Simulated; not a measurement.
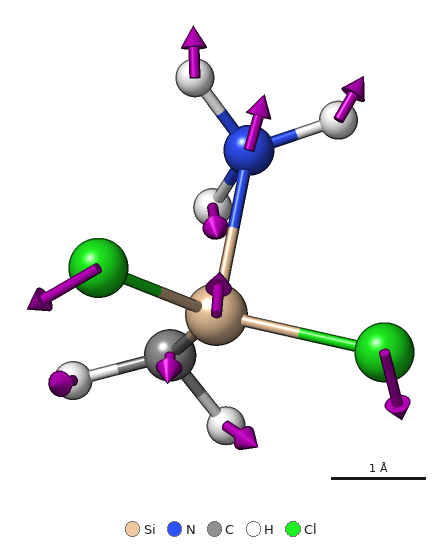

A constrained relaxation of CH$_{5}$Cl$_{2}$NSi. The starting structure is drawn; purple arrows show the displacements, magnified 10 times. The two geometries are superimposed by the best rigid fit.

The picture is a ball-and-stick view, seen from a free direction.

The reaction that was planned forms N2–H4 and breaks Si1–N2, C3–H4 (atoms numbered from 1 in input order).

Method: RKS PBE0-D4/def2-SVP. Settings: held fixed: the distance between atoms 2 (N) and 4 (H), the distance between atoms 1 (Si) and 2 (N), the distance between atoms 3 (C) and 4 (H), counting from 1; force threshold 0.04 eV/Å; at most 150 steps.

Q: Describe the change and its energy.

A: Over 4 geometry steps the energy falls by 15.5 kJ/mol. The largest force component left free by the constraints goes from 1.6 to 0.0081 eV/Å. The largest moves after the best rigid fit, 0.100 Å, are those of Cl atoms. Largest moves by element: Cl 0.100 Å, H 0.075 Å, Si 0.064 Å, N 0.063 Å, C 0.042 Å. Among the contacts that change: C–Si 1.819 → 1.773 Å, Cl–Si 2.033 → 2.065 Å, C–H 1.087 → 1.099 Å, H–N 1.015 → 1.021 Å. Among the angles between lasting bonds that change: Si–N–H 78.7° → 71.8°, N–Si–C 83.8° → 88.1°, H–C–H 107.4° → 111.2°.

Timing: the PBE0-D4/def2-SVP run behind this (10 atoms in its input) needed 5.5 s (wall time) on 8 threads of Arm Neoverse V2. The command was `dft run in.yaml --threads 8 --pin off --events-out ev --progress --plain --max-ram 19148MiB`. The host was shared, and the program was a development build.
